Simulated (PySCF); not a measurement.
```xyz
12
charge 0, multiplicity 1
C    -1.2247    1.0070    0.0454
N    -0.5714   -0.2327    0.5003
C    -1.6911   -1.1902    0.8678
Al    1.1647   -0.3481    0.9876
H    -1.9990    1.3402    0.8217
H    -0.4558    1.7836    0.0926
H    -1.6414    0.8859   -0.9600
H    -2.3880   -0.7070    1.5332
H    -1.2229   -1.9955    1.4108
H    -2.2274   -1.5869   -0.0359
H     1.6835   -1.2118    2.1669
H     2.2597    0.5498    0.1846
```

Geometry: a frame of a GFN2-xTB molecular-dynamics simulation, not a minimum.

Work out the structure from the coordinates.

It has 12 atoms: 2 carbon, 8 hydrogen, 1 aluminium and 1 nitrogen (C2H8AlN). SMILES: `C[N](C)[AlH2]`. Coordination, clear cases only: 2 C tetrahedral; 1 Al trigonal planar.

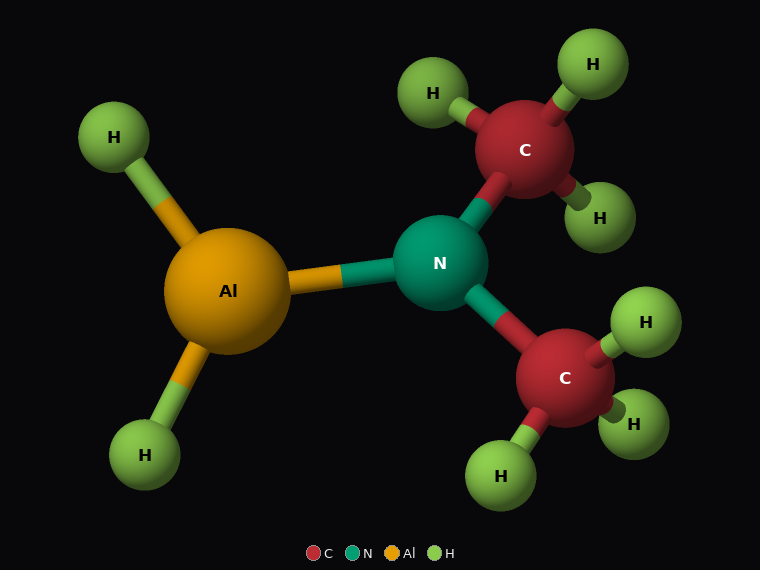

The TDDFT PBE0/def2-SVPD run behind this (12 atoms in its input) needed 13 s (wall time) on one thread (processor not recorded).
